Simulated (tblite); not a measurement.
**C6H11F3Ge: geometry relaxation**

C6H11F3Ge, computed with GFN2-xTB geometry optimisation, gas phase (tblite 0.8.0).

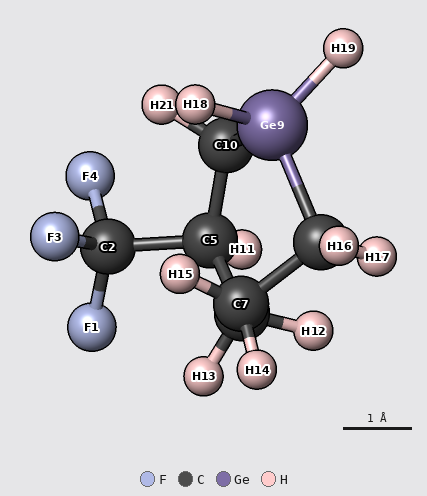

*The starting structure (ball-and-stick view, seen at a tilt; atoms are numbered from 1 in the order of the input). Sticks mark near contacts.*

Input file
```
{"job": {"kind": "relax", "xc": "GFN2-xTB", "basis": "xTB"}, "charge": 0, "multiplicity": 1}
F      3.029600    -0.901600    -0.537000
C      2.187300     0.188800    -0.554300
F      1.762700     0.469100    -1.794100
F      2.897500     1.296900    -0.057600
C      1.063900    -0.060700     0.470000
C      0.263200    -1.245100     0.153600
C     -0.921700    -1.153500    -0.714800
C     -2.031400    -0.535100     0.145200
Ge    -1.473000     1.330600     0.154900
C      0.379800     1.248500     0.634800
H      1.603100    -0.262900     1.417600
H     -0.050900    -1.715900     1.136200
H      0.943600    -2.023500    -0.285100
H     -1.305600    -2.171400    -0.984200
H     -0.811000    -0.539400    -1.615700
H     -3.029400    -0.678300    -0.295200
H     -1.928100    -0.898200     1.172800
H     -1.672100     1.843500    -1.301600
H     -2.313700     2.208800     1.116700
H      0.471900     1.570000     1.696900
H      0.925500     2.046300     0.040400
```

The first line tells a small driver script what to run in tblite; the rest is the geometry in Å.

Machine: 1 CPU thread, shared host.

Command:
```bash
OMP_NUM_THREADS=1 python <driver script> task.json out
```

Output
```
step      E/eV     max force
  0    -940.31722    3.596
  1    -940.75754    1.241
  2    -940.87922    0.776
  3    -940.94808    0.666
  4    -940.98515    0.416
  5    -941.00883    0.310
  6    -941.03161    0.432
  7    -941.04935    0.373
  8    -941.05961    0.217
  9    -941.06558    0.208
 10    -941.07157    0.240
 11    -941.07971    0.339
 12    -941.08872    0.285
 13    -941.09592    0.159
 14    -941.10101    0.146
 15    -941.10541    0.186
 16    -941.10989    0.186
 17    -941.11405    0.128
 18    -941.11742    0.126
 19    -941.12069    0.142
 20    -941.12479    0.181
 21    -941.12969    0.215
 22    -941.13503    0.199
 23    -941.14135    0.188
 24    -941.15024    0.294
 25    -941.16360    0.397
 26    -941.18175    0.436
 27    -941.20054    0.315
 28    -941.21595    0.288
 29    -941.23108    0.337
 30    -941.25206    0.382
 31    -941.26498    0.462
 32    -941.29722    0.528
 33    -941.32131    0.324
 34    -941.36251    0.423
 35    -941.37675    0.384
 36    -941.39792    0.346
 37    -941.41591    0.230
 38    -941.42278    0.222
 39    -941.43115    0.202
 40    -941.43756    0.155
 41    -941.44260    0.182
 42    -941.44790    0.212
 43    -941.45389    0.242
 44    -941.45919    0.193
 45    -941.46296    0.147
 46    -941.46619    0.173
 47    -941.46973    0.192
 48    -941.47320    0.149
 49    -941.47586    0.101
 50    -941.47790    0.095
 51    -941.47960    0.103
 52    -941.48103    0.098
 53    -941.48205    0.060
 54    -941.48275    0.062
 55    -941.48333    0.054
 56    -941.48395    0.064
 57    -941.48459    0.057
 58    -941.48517    0.046
 59    -941.48565    0.046
 60    -941.48608    0.052
 61    -941.48645    0.053
 62    -941.48676    0.046
 63    -941.48702    0.045
 64    -941.48731    0.045
 65    -941.48769    0.056
 66    -941.48818    0.055
 67    -941.48871    0.048
 68    -941.48917    0.038
 69    -941.48959    0.044
 70    -941.49002    0.055
 71    -941.49051    0.058
 72    -941.49100    0.046
 73    -941.49139    0.038
 74    -941.49168    0.034
 75    -941.49191    0.031
 76    -941.49211    0.026
 77    -941.49225    0.026
 78    -941.49237    0.025
 79    -941.49245    0.024
 80    -941.49253    0.018
 81    -941.49258    0.017
 82    -941.49263    0.018
 83    -941.49268    0.019
 84    -941.49271    0.012
 85    -941.49275    0.013
 86    -941.49278    0.016
 87    -941.49283    0.021
 88    -941.49287    0.016
 89    -941.49290    0.012
 90    -941.49292    0.010
 91    -941.49295    0.017
 92    -941.49299    0.019
 93    -941.49302    0.013
 94    -941.49304    0.010
 95    -941.49306    0.013
 96    -941.49309    0.015
 97    -941.49311    0.012
 98    -941.49313    0.010
```

Trajectory as extended XYZ (Å, eV, eV/Å), 5 of the 99 frames kept, from step=0 to step=98
```
21
Properties=species:S:1:pos:R:3:forces:R:3 step=0 energy=-940.31722
F     3.0296   -0.9016   -0.5370   -0.4210   1.3840  -0.6640
C     2.1873    0.1888   -0.5543    0.4060  -0.0120   1.3870
F     1.7627    0.4691   -1.7941    0.6410  -0.2740   0.7090
F     2.8975    1.2969   -0.0576   -0.0630  -1.5020  -1.2280
C     1.0639   -0.0607    0.4700    1.7690   0.8210   0.2280
C     0.2632   -1.2451    0.1536    0.8350  -3.4440   0.6120
C    -0.9217   -1.1535   -0.7148   -2.3420  -0.5470  -0.2270
C    -2.0314   -0.5351    0.1452   -0.1730   0.5320  -0.2330
Ge   -1.4730    1.3306    0.1549   -1.6770   0.8990  -0.5850
C     0.3798    1.2485    0.6348    0.4110   2.4090   0.5790
H     1.6031   -0.2629    1.4176    0.1300  -0.0740  -0.4420
H    -0.0509   -1.7159    1.1362    0.1350   0.4130  -0.8690
H     0.9436   -2.0235   -0.2851   -0.1780   0.4890   0.2540
H    -1.3056   -2.1714   -0.9842    0.7350   0.6130  -0.1440
H    -0.8110   -0.5394   -1.6157    0.3050  -0.3530   0.0150
H    -3.0294   -0.6783   -0.2952    0.3420  -0.1790   0.4620
H    -1.9281   -0.8982    1.1728   -0.6340  -0.2860  -0.3110
H    -1.6721    1.8435   -1.3016    0.0980  -0.0270   0.6350
H    -2.3137    2.2088    1.1167    0.3870  -0.1270  -0.3420
H     0.4719    1.5700    1.6969   -0.0480  -0.0370  -0.5900
H     0.9255    2.0463    0.0404   -0.6570  -0.6960   0.7530
21
Properties=species:S:1:pos:R:3:forces:R:3 step=24 energy=-941.15024
F     2.9130   -0.9264   -0.7500   -0.0830   0.1580  -0.0470
C     2.1426    0.1681   -0.5807    0.0750   0.1060  -0.0280
F     1.6078    0.4536   -1.7768   -0.0810  -0.0620   0.0190
F     3.0016    1.1708   -0.3163   -0.0030  -0.0120   0.0150
C     1.1116   -0.0122    0.5276    0.2430   0.0070  -0.1660
C     0.3338   -1.3127    0.2414    0.0320  -0.0220   0.1260
C    -0.9095   -1.2123   -0.6359   -0.0170  -0.0170   0.0590
C    -2.0695   -0.5010    0.0643    0.0260   0.0210  -0.1120
Ge   -1.5390    1.3986    0.1311   -0.0240  -0.0560  -0.0440
C     0.3480    1.3151    0.7267    0.2140  -0.0760   0.0410
H     1.7378   -0.1871    1.4170   -0.1160  -0.0260  -0.0850
H     0.0582   -1.7593    1.1956   -0.1500   0.0230   0.1290
H     1.0287   -2.0142   -0.2330   -0.0460   0.0550   0.0580
H    -1.2031   -2.2338   -0.8944   -0.0140   0.0420  -0.0350
H    -0.6649   -0.6890   -1.5668   -0.0410  -0.0670   0.0530
H    -2.9765   -0.6406   -0.5243   -0.0380  -0.0020   0.0780
H    -2.2476   -0.9203    1.0601    0.0660   0.0420  -0.1810
H    -1.6719    1.9998   -1.2542    0.0340  -0.0170   0.2240
H    -2.2903    2.2568    1.1312    0.0360  -0.0510  -0.1710
H     0.3631    1.5489    1.7925   -0.0600  -0.0090   0.0030
H     0.9171    2.1142    0.2445   -0.0510  -0.0380   0.0640
21
Properties=species:S:1:pos:R:3:forces:R:3 step=49 energy=-941.47586
F     2.3124   -0.7986   -1.4292   -0.0260   0.0530   0.0400
C     1.7588    0.2786   -0.8501   -0.0400   0.0410   0.0330
F     0.8491    0.7534   -1.7226   -0.0350   0.0190   0.0200
F     2.7217    1.2156   -0.7936    0.0120  -0.0470  -0.0230
C     1.1872   -0.0011    0.5277    0.0200   0.0510   0.0220
C     0.3515   -1.2884    0.5628    0.0590   0.0210   0.0080
C    -0.7284   -1.3985   -0.5120    0.0550  -0.0480  -0.0160
C    -1.9031   -0.4479   -0.2964    0.0660   0.0120   0.0220
Ge   -1.3167    1.4125    0.0633    0.0250   0.0160   0.0550
C     0.4156    1.2253    1.0083    0.0210   0.0260  -0.0040
H     2.0718   -0.1384    1.1647   -0.0010  -0.0640   0.0250
H    -0.1279   -1.3420    1.5449    0.0830  -0.0330  -0.0090
H     1.0341   -2.1376    0.4616   -0.0640   0.0160   0.0220
H    -1.0961   -2.4273   -0.4997   -0.0710  -0.0390   0.0010
H    -0.2881   -1.2449   -1.4953   -0.0150   0.0380  -0.0530
H    -2.5638   -0.4963   -1.1608   -0.0420   0.0210   0.0270
H    -2.4742   -0.7876    0.5695   -0.0320   0.0060   0.0080
H    -1.2186    2.3003   -1.1348   -0.0030   0.0020  -0.0710
H    -2.2585    2.1075    1.0248   -0.0060  -0.0610  -0.0800
H     0.2327    1.1145    2.0790   -0.0170  -0.0150  -0.0410
H     1.0317    2.1175    0.8874    0.0110  -0.0140   0.0120
21
Properties=species:S:1:pos:R:3:forces:R:3 step=74 energy=-941.49168
F     2.3161   -0.7814   -1.4200   -0.0160   0.0040  -0.0080
C     1.7808    0.2962   -0.8270    0.0050   0.0020   0.0090
F     0.8955    0.8113   -1.7021   -0.0020  -0.0320   0.0110
F     2.7700    1.2022   -0.7395   -0.0100   0.0090  -0.0020
C     1.1803   -0.0020    0.5335    0.0170   0.0160   0.0020
C     0.3646   -1.3034    0.5277    0.0220   0.0130  -0.0040
C    -0.7458   -1.3892   -0.5199    0.0010  -0.0040  -0.0010
C    -1.9095   -0.4449   -0.2337   -0.0100  -0.0060   0.0030
Ge   -1.3070    1.4230    0.0120   -0.0080   0.0120   0.0240
C     0.3970    1.2205    1.0062    0.0070   0.0050   0.0170
H     2.0484   -0.1527    1.1915   -0.0090  -0.0040   0.0020
H    -0.0705   -1.4216    1.5239   -0.0090   0.0170  -0.0190
H     1.0573   -2.1333    0.3688    0.0020  -0.0170  -0.0180
H    -1.1156   -2.4186   -0.5293   -0.0130  -0.0100   0.0140
H    -0.3410   -1.1970   -1.5133    0.0100   0.0240  -0.0060
H    -2.6526   -0.5229   -1.0274    0.0170  -0.0150   0.0100
H    -2.3985   -0.7583    0.6922   -0.0040   0.0080  -0.0120
H    -1.1890    2.2368   -1.2385    0.0040  -0.0100  -0.0140
H    -2.2857    2.1559    0.8997    0.0240   0.0010  -0.0040
H     0.1701    1.0882    2.0649   -0.0280  -0.0070   0.0040
H     1.0263    2.1079    0.9298    0.0020  -0.0040  -0.0080
21
Properties=species:S:1:pos:R:3:forces:R:3 step=98 energy=-941.49313
F     2.3378   -0.7716   -1.4089    0.0080  -0.0040   0.0030
C     1.7814    0.2997   -0.8241    0.0030  -0.0010  -0.0020
F     0.8894    0.7883   -1.7069   -0.0010   0.0040   0.0040
F     2.7510    1.2263   -0.7403   -0.0020   0.0030  -0.0020
C     1.1813   -0.0029    0.5349    0.0020   0.0020  -0.0030
C     0.3685   -1.3056    0.5198    0.0010   0.0020  -0.0040
C    -0.7488   -1.3849   -0.5211   -0.0050  -0.0010   0.0030
C    -1.9110   -0.4432   -0.2211   -0.0010   0.0100  -0.0010
Ge   -1.3021    1.4253    0.0044    0.0070   0.0050   0.0020
C     0.3931    1.2148    1.0114    0.0020  -0.0010  -0.0020
H     2.0475   -0.1564    1.1941    0.0010   0.0030   0.0020
H    -0.0635   -1.4309    1.5161    0.0000  -0.0040  -0.0020
H     1.0601   -2.1343    0.3486    0.0010  -0.0020  -0.0010
H    -1.1190   -2.4143   -0.5327   -0.0040  -0.0070   0.0040
H    -0.3512   -1.1844   -1.5161   -0.0030   0.0000   0.0050
H    -2.6621   -0.5265   -1.0058   -0.0040  -0.0080  -0.0020
H    -2.3886   -0.7534    0.7115   -0.0020   0.0000  -0.0030
H    -1.1782    2.2116   -1.2631    0.0060   0.0030  -0.0020
H    -2.2662    2.1875    0.8807   -0.0050  -0.0040   0.0040
H     0.1469    1.0704    2.0646    0.0000  -0.0050  -0.0010
H     1.0249    2.1015    0.9536   -0.0030   0.0040  -0.0010
```

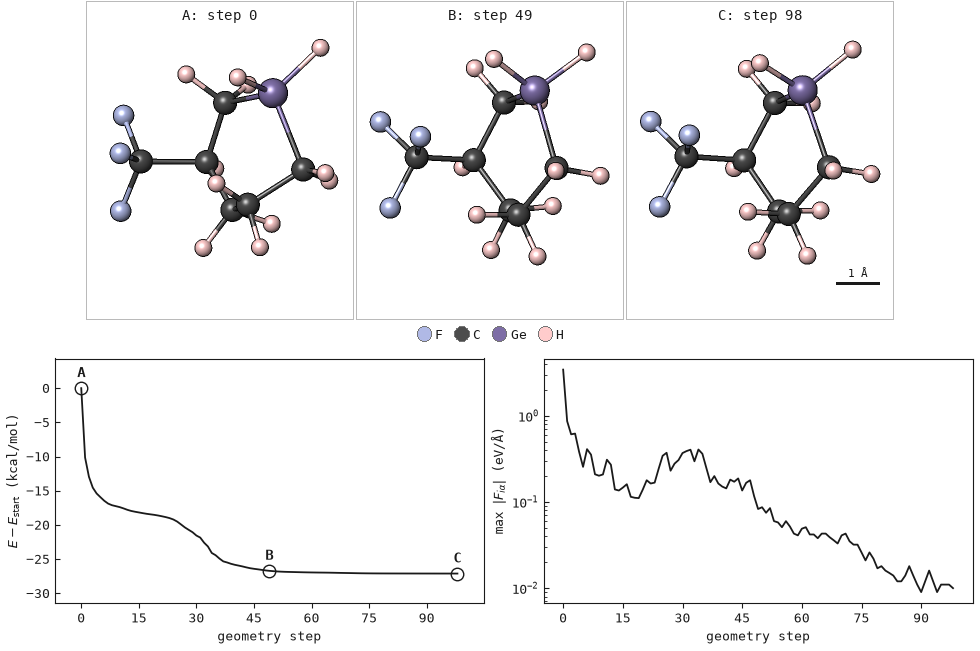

*Frames of the relaxation (ball-and-stick view, seen at a tilt) above the curves, on which the letters mark them (steps are counted from 0).*

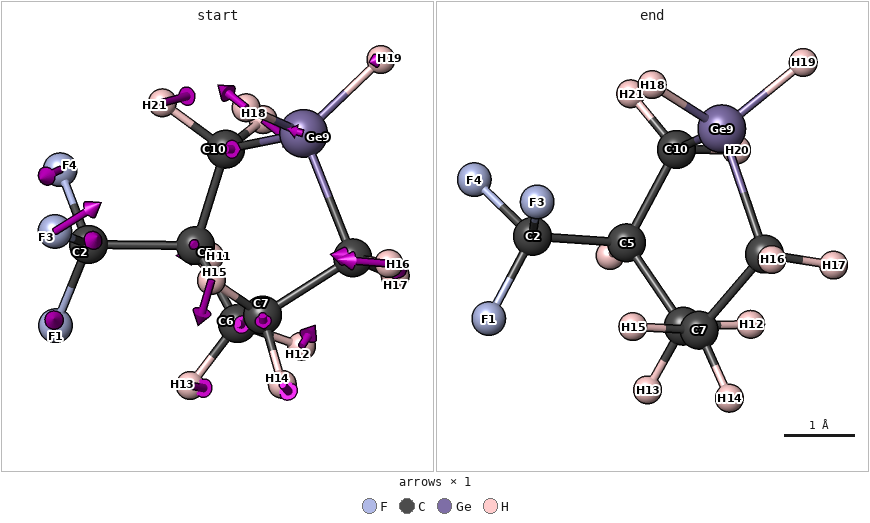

*Before (left) and after (right) the relaxation, at one scale (ball-and-stick view, seen at a tilt). The pink arrows give the displacements, at true length.*

The atom that moves furthest after the best rigid fit is F1 (1.13 Å). Largest moves by element: F 1.13 Å, H 0.94 Å, C 0.50 Å, Ge 0.25 Å. Among the contacts that change: C5–C6 1.464 → 1.536 Å, Ge9–C10 1.916 → 1.983 Å, C2–F4 1.407 → 1.344 Å, Ge9–H18 1.557 → 1.497 Å. Among the angles that change: C7–C8–Ge9 100.5° → 111.8°, C8–Ge9–H18 105.9° → 115.2°, H16–C8–H17 114.7° → 107.0°. Over 98 geometry steps the energy falls by 27.1 kcal/mol. Largest force component: 3.4 eV/Å at the start, 0.01 eV/Å at the end. (Atoms are counted from 1 in the order of the input.)

Results in brief

| quantity | value |
| --- | --- |
| outcome | converged |
| total energy | −941.4931 eV |
| wall time | 0.72 s |
| peak memory | 0.18 GiB |

Hardware: one thread of Arm Neoverse V2. The machine was shared with other jobs.
